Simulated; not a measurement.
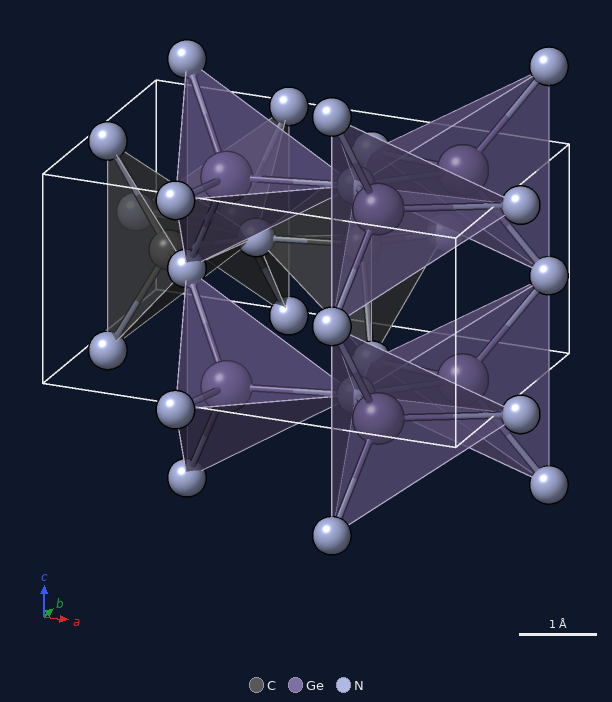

**Figure 1.** The input geometry (polyhedral view of the cell of the calculation, seen slightly off an axis; polyhedra are completed across the faces of the cell). An atom can appear more than once, as a periodic image.

**Ge3C3N8: band-structure calculation (part 1 of 2)**

The run: band-structure calculation of Ge3C3N8 (14 atoms in the cell). Method and program: DFT, r2SCAN, plane waves, PAW, no spin polarisation.

The structure was built on a prototype by a generator; it need not be a known phase. The geometry comes from this level: r2SCAN.

**Output**
```
scf.n_extra_bands = 7 over 47 filled bands (N_el = 94.0): the run solves 54 bands
Engine: dft, x86_64-unknown-linux-gnu
Pseudopotentials: kind: paw
Pseudopotential: C, paw, valence charge 4, recommended cutoff 500 eV (meta_gga), C.paw
Pseudopotential: Ge, paw, valence charge 14, recommended cutoff 500 eV (meta_gga), Ge.paw
Pseudopotential: N, paw, valence charge 5, recommended cutoff 500 eV (meta_gga), N.paw
Functional definition: r2SCAN
  parameter k0 = 0.174
  parameter k1 = 0.065
  parameter a1 = 4.9479
  exchange = r2scan_x(k0 = k0, k1 = k1, a1 = a1)
  correlation = r2scan_c
Crystal: 14 atoms, lattice volume = 124.676 Å³
Basis set: ecut = 500 eV, 3125 PW (Γ), exchange–correlation on 216×216×96 points (64 copies of the dense FFT grid, shifted against one another)
Bands: 54, of which v1, the nominal top of the filled ones, is band 47 counted from 1 (46 counted from 0)
Symmetry: 6 space group operations
Space group: P-6 (ITA 174), of the structure as read, at distance tolerance 5.0e-5 Å
k-points: 48 of 360 (time reversal used)
Non-local potential: C, projectors of the file, l = 0: 2, l = 1: 2, l = 2: 1
Non-local potential: Ge, projectors of the file, l = 0: 2, l = 1: 2, l = 2: 3, l = 3: 1
Non-local potential: N, projectors of the file, l = 0: 2, l = 1: 2, l = 2: 1
PAW form: soft (Blöchl's): semilocal exchange-correlation on the pseudo side does not see the compensation charge
PAW frozen core: C, regenerated for the run's functional (the file was generated under x = pbe(κ = 0.804, μ = 0.2195149727645171), c = pbe(β = 0.06672455060314922))
PAW frozen core: Ge, regenerated for the run's functional (the file was generated under x = pbe(κ = 0.804, μ = 0.2195149727645171), c = pbe(β = 0.06672455060314922))
PAW frozen core: N, regenerated for the run's functional (the file was generated under x = pbe(κ = 0.804, μ = 0.2195149727645171), c = pbe(β = 0.06672455060314922))
PAW one-centre angular grid: C, 302 points (default); XC on 239 of its mesh's 2573 points in the sphere
PAW one-centre angular grid: Ge, 590 points (default); XC on 160 Gauss nodes
PAW one-centre angular grid: N, 302 points (default); XC on 160 Gauss nodes
Initial density: superposition of atomic densities (neutral atoms: chi_scale 0, normalization atom), corrected by the library's trained network
Initial wavefunctions: pseudopotential atomic-orbital guess
Functional: x = r2scan, c = r2scan; τ floored in thin density (d = 2e-4 eV/Å³)
SCF iter   1: F=—  HF=-16734.873608 eV  |F-HF|=—  |Δ(HF+E_count)|=         —  Δρ=1.70e-2  dr2=2.80e-1  dr2_τ=1.50e0  ethr=1.77e-3  ⟨swp⟩=4.5  Hψ=9007  notcnv=0  defer=219
preconditioner: auto → Resta (q_TF=auto, 2.603 Å⁻¹)  ε∞=3.8  [insulator: Δε(μ)=2.264 eV  Ē_g=19.324 eV  n_scr=32 (ndim 8)  ℏωp=32.2 eV  f_vac=0.036  ε∞_Penn≈3.8]
SCF iter   2: F=—  HF=-16735.101434 eV  |F-HF|=—  |Δ(HF+E_count)|=   2.28e-1  Δρ=7.68e-3  dr2=4.05e-2  dr2_τ=4.76e-3  ethr=2.97e-4  ⟨swp⟩=2.2  Hψ=4691  notcnv=0  defer=223
SCF iter   3: F=—  HF=-16735.097917 eV  |F-HF|=—  |Δ(HF+E_count)|=   3.52e-3  Δρ=2.75e-3  dr2=4.66e-3  dr2_τ=3.27e-4  ethr=4.31e-5  ⟨swp⟩=2.0  Hψ=3855  notcnv=0  defer=237
SCF iter   4: F=—  HF=-16735.098299 eV  |F-HF|=—  |Δ(HF+E_count)|=   3.81e-4  Δρ=5.86e-4  dr2=3.89e-4  dr2_τ=8.82e-5  ethr=4.96e-6  ⟨swp⟩=2.0  Hψ=4057  notcnv=0  defer=238
SCF iter   5: F=—  HF=-16735.098218 eV  |F-HF|=—  |Δ(HF+E_count)|=   8.07e-5  Δρ=1.98e-4  dr2=2.86e-5  dr2_τ=3.00e-6  ethr=4.14e-7  ⟨swp⟩=2.0  Hψ=3964  notcnv=0  defer=237
SCF iter   6: F=—  HF=-16735.098427 eV  |F-HF|=—  |Δ(HF+E_count)|=   2.09e-4  Δρ=6.10e-5  dr2=4.03e-6  dr2_τ=7.79e-7  ethr=3.04e-8  ⟨swp⟩=2.0  Hψ=4114  notcnv=0  defer=174
SCF iter   7: F=—  HF=-16735.098427 eV  |F-HF|=—  |Δ(HF+E_count)|=   2.08e-7  Δρ=1.63e-5  dr2=1.50e-7  dr2_τ=2.15e-8  ethr=4.29e-9  ⟨swp⟩=2.0  Hψ=3975  notcnv=0  defer=175
SCF iter   8: F=-16735.098427 eV  HF=-16735.098427 eV  |F-HF|=2.07e-9  |Δ(HF+E_count)|=   1.17e-7  Δρ=3.29e-6  dr2=1.17e-8  dr2_τ=8.74e-10  ethr=1.06e-10  ⟨swp⟩=17.7  Hψ=19959  notcnv=0
SCF 1 converged in 8 iterations: F = -16735.098427 eV  dr2 = 1.17e-8
  greatest PAW one-centre occupation: 0.998 electrons in one spin orbital (limit 2), on the Ge atom at site 5 (counted from 0), in its partial waves of l = 2
```

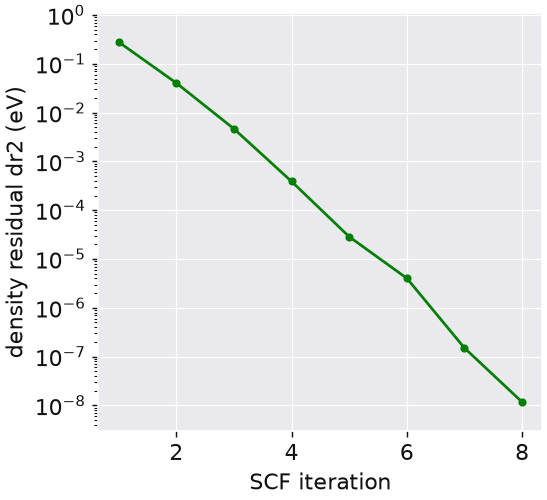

**Figure 2.** Convergence of the self-consistent field: density residual dr2 against the SCF iteration. The residual falls at every step.

```
NSCF: frozen V_eff on 6 k-points
SCF converged after 8 iterations
Free energy (F): -16735.098427 eV
Harris-Foulkes:  -16735.098427 eV  (|F-HF|=2.07e-9)
Internal energy: -16735.098427 eV  (E = F + TS)
E sigma→0 (E₀):  -16735.098427 eV
Fermi energy:    10.424894 eV
--- Per-component energies (eV) ---
  E_band       = -345.116355
  E_kinetic    = 1660.853651
  E_local      = -9044.458119  (includes V_loc(G=0)·N_el)
  E_nonlocal   = 1714.602003
  E_hartree    = 3755.707490
  E_xc         = -822.392008
  E_vxc        = -1072.107920  (∫ρ·V_xc dr)
  E_paw        = -7449.607020  (= ΣΔE_a)
  E_vpaw       = -1176.642060  (= ΣTr[D̂ρ^β])
  E_aug_tail   = 0.000230  (compensation charges beyond the density's cutoff)
  E_vtau       = 61.225274  (kinetic-family band-sum trace: ∫τ·v_τ [+ j·A + Jᵃ·Aᵃ] dr)
  E_ewald      = -6546.236519
  E_core_change = -3.568135  (= ΣΔE_core)
  E_smearing   = -0.000000  (= −TS)
  E_closure    = -0.000000  (closes the sum)
  Σ components = -16735.098427   (vs F -16735.098427, Δ=0.00e0)
--- Forces (eV/Å), atoms counted from 1 ---
  atom   1  C     -0.00043406    -0.00161070     0.00000000
  atom   2  Ge    -0.00053893     0.00168966     0.00000000
  atom   3  Ge     0.00173276    -0.00037810     0.00000000
  atom   4  C      0.00161194     0.00042944    -0.00000000
  atom   5  C     -0.00117788     0.00118126     0.00000000
  atom   6  Ge    -0.00119383    -0.00131156    -0.00000000
  atom   7  N      0.00000000    -0.00000000     0.00000000
  atom   8  N      0.00000000    -0.00000000    -0.00000000
  atom   9  N      0.00212331    -0.00051896    -0.00000000
  atom  10  N      0.00087824    -0.00088819    -0.00000000
  atom  11  N     -0.00120832    -0.00031648     0.00000000
  atom  12  N     -0.00061222     0.00209832    -0.00000000
  atom  13  N      0.00033007     0.00120468     0.00000000
  atom  14  N     -0.00151109    -0.00157936     0.00000000
  max |Σ_I F_I| component: 6.90e-17 eV/Å
--- Stress (GPa, compression-positive) ---
       -0.001120      -0.000010       0.000000
        0.000010      -0.001120       0.000000
        0.000000       0.000000       0.011717
  P = ⅓ Tr σ = 0.0032 GPa (0.032 kbar)
--- Band table (eV; the first three rows and the last of 48) ---
  k-point 0: bands = ["-15.2686", "-15.2413", "-15.2413", "-15.0585", "-14.9947", "-14.9909", "-14.9909", "-14.9400", "-14.9400", "-14.8875", "-14.8774", "-14.8774", "-14.8497", "-14.8497", "-14.8141", "-11.9613", "-9.8734", "-9.8734", "-8.4162", "-7.3441", "-7.3441", "-6.3134", "-4.9754", "-0.6918", "-0.6918", "-0.1324", "-0.0444", "-0.0444", "3.3872", "3.4296", "3.4296", "4.4815", "4.4815", "4.7108", "5.6222", "5.6222", "6.5030", "7.9612", "7.9612", "8.0460", "8.6625", "8.6625", "9.6512", "9.6512", "9.9892", "10.1609", "10.3843", "12.5838", "12.8929", "12.8929", "14.9139", "15.8328", "15.8328", "16.7933"]
  k-point 1: bands = ["-15.2499", "-15.2224", "-15.2224", "-15.0553", "-15.0100", "-15.0041", "-15.0041", "-14.9380", "-14.9380", "-14.8957", "-14.8854", "-14.8854", "-14.8466", "-14.8466", "-14.8113", "-11.8364", "-9.7391", "-9.7391", "-8.3121", "-7.2140", "-7.2140", "-6.2402", "-4.9460", "-0.7384", "-0.7384", "-0.0999", "0.0200", "0.0200", "2.8081", "3.2637", "3.2637", "4.1188", "4.1188", "4.8507", "5.6554", "5.6554", "6.3649", "7.2361", "7.2361", "7.4298", "8.7453", "8.7453", "9.5062", "9.7022", "9.7022", "9.7129", "10.3305", "13.5238", "13.5331", "13.5331", "15.2017", "15.8911", "15.8911", "16.9747"]
  k-point 2: bands = ["-15.2097", "-15.1861", "-15.1861", "-15.0561", "-15.0302", "-15.0245", "-15.0245", "-14.9327", "-14.9327", "-14.9169", "-14.9059", "-14.9059", "-14.8390", "-14.8390", "-14.8049", "-11.4783", "-9.3499", "-9.3499", "-8.0174", "-6.8458", "-6.8458", "-6.0605", "-4.9110", "-1.0348", "-1.0348", "-0.0691", "0.1899", "0.1899", "1.8520", "2.6198", "2.6198", "3.7879", "3.7879", "4.8079", "5.3792", "5.3792", "5.8519", "6.2468", "6.3027", "6.3027", "8.4550", "8.7604", "8.7604", "9.0575", "9.5714", "9.5714", "10.2000", "14.5506", "14.5506", "15.2649", "15.8281", "16.0769", "16.0769", "17.2371"]
  k-point 47: bands = ["-15.2294", "-15.2263", "-15.2212", "-15.0510", "-14.9705", "-14.9616", "-14.9611", "-14.9597", "-14.9535", "-14.9521", "-14.9115", "-14.9106", "-14.8132", "-14.8123", "-14.7921", "-10.0953", "-7.9196", "-7.7989", "-6.5427", "-6.3378", "-6.1741", "-5.9326", "-4.8101", "-2.7723", "-2.3943", "-0.6893", "0.1096", "0.9185", "0.9571", "1.1830", "1.3211", "2.6621", "3.0944", "3.1599", "3.2369", "3.7398", "5.1993", "5.3208", "6.1850", "6.3117", "8.0349", "8.3045", "8.3842", "8.4942", "9.0644", "9.2809", "9.5209", "13.9731", "14.5972", "15.3188", "15.4420", "16.3715", "16.6094", "16.8863"]
```

**File bands.tsv**
```
# k_distance	band_0	band_1	band_2	band_3	band_4	band_5	band_6	band_7	band_8	band_9	band_10	band_11	band_12	band_13	band_14	band_15	band_16	band_17	band_18	band_19	band_20	band_21	band_22	band_23	band_24	band_25	band_26	band_27	band_28	band_29	band_30	band_31	band_32	band_33	band_34	band_35	band_36	band_37	band_38	band_39	band_40	band_41	band_42	band_43	band_44	band_45	band_46	band_47	band_48	band_49	band_50	band_51	band_52	band_53
# fermi_ev = 10.424894
# lock_threshold_ev = 1e-6
# [0, 0, 0] at k_distance = 0.000000
# [0.5, 0, 0] at k_distance = 0.502945
# [0.3333333333, 0.3333333333, 0] at k_distance = 0.793321
# [0, 0, 0.5] at k_distance = 2.068498
# [0.5, 0, 0.5] at k_distance = 2.571443
# [0.3333333333, 0.3333333333, 0.5] at k_distance = 2.861818
# levels_relative_to = fermi_ev
# free_energy_ev = -16735.098427
# largest_residual_norms_ev = 9.545e-4 8.292e-4 9.992e-4 8.905e-4 8.023e-4 8.130e-4 9.108e-4 6.735e-4 6.910e-4 7.571e-4 6.692e-4 7.028e-4 6.426e-4 7.162e-4 7.270e-4 7.359e-4 8.195e-4 7.662e-4 6.831e-4 7.473e-4 9.496e-4 9.104e-4 7.406e-4 6.607e-4 8.646e-4 9.635e-4 8.082e-4 1.014e-3 8.520e-4 8.571e-4 1.162e-3 8.286e-4 8.089e-4 7.857e-4 7.258e-4 7.323e-4 5.919e-4 7.233e-4 7.736e-4 8.804e-4 8.043e-4 8.230e-4 4.347e-4 4.051e-4 6.677e-4 3.828e-4 8.515e-4 4.970e-4 1.443e-3 9.397e-4 1.261e-3 1.420e-3 1.041e-3 1.513e-3
0.000000	-25.693506	-25.666202	-25.666202	-25.483359	-25.419549	-25.415783	-25.415783	-25.364914	-25.364914	-25.312419	-25.302335	-25.302335	-25.274601	-25.274601	-25.239032	-22.386234	-20.298291	-20.298291	-18.841117	-17.769027	-17.769027	-16.738298	-15.400302	-11.116713	-11.116713	-10.557278	-10.469318	-10.469318	-7.037727	-6.995265	-6.995265	-5.943435	-5.943435	-5.714070	-4.802685	-4.802685	-3.921874	-2.463699	-2.463699	-2.378870	-1.762429	-1.762429	-0.773675	-0.773675	-0.435689	-0.264019	-0.040601	2.158948	2.468000	2.468000	4.488962	5.407953	5.407953	6.368437
```

The r2SCAN single point behind this (14 atoms in its input) needed 19 s of wall time on one NVIDIA H100 GPU, with 2 threads of AMD EPYC 7R13 (Zen 3). The host was shared with other jobs. The program was a development build.
